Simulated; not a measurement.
# Bands of F-SiSi-F chair monolayer along high-symmetry lines in an electric field

F-SiSi-F chair monolayer, with a = 3.939 Å in the plane. Calculated with the PBE functional (a plane-wave cutoff of 420 eV and 18 × 18 × 1 k-points). The field stands at right angles to the layer. Each panel has its zero at its own valence-band top.

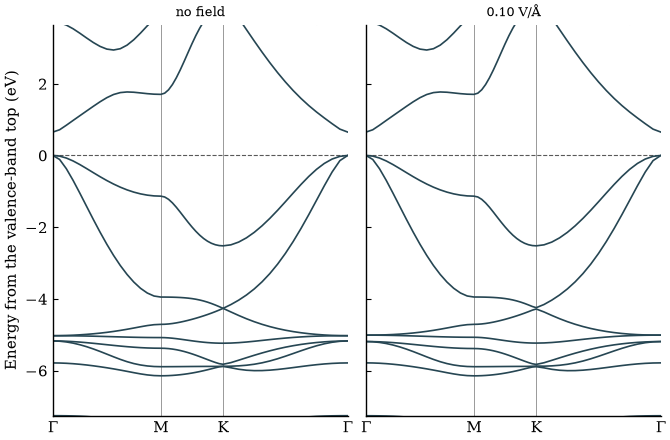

| field | gap on the path (eV) | smallest vertical gap (eV) | valence top | conduction bottom |
| --- | --- | --- | --- | --- |
| no field | 0.65 | 0.65 | Γ | Γ |
| 0.10 V/Å | 0.65 | 0.65 | Γ | Γ |

The gap on this path changes by less than 0.01 eV. PBE as a rule gives too small a gap, so the measured one is probably larger.

Measured cost of the runs behind these results (PBE-D3(BJ), SiF, 4 atoms, k-mesh 18×18×1, cutoff 420 eV), all on 2 threads of Arm Neoverse V1, shared host:

| run | wall time |
| --- | --- |
| SCF, bands and DOS | 17 s |
| SCF and bands | 16 s |
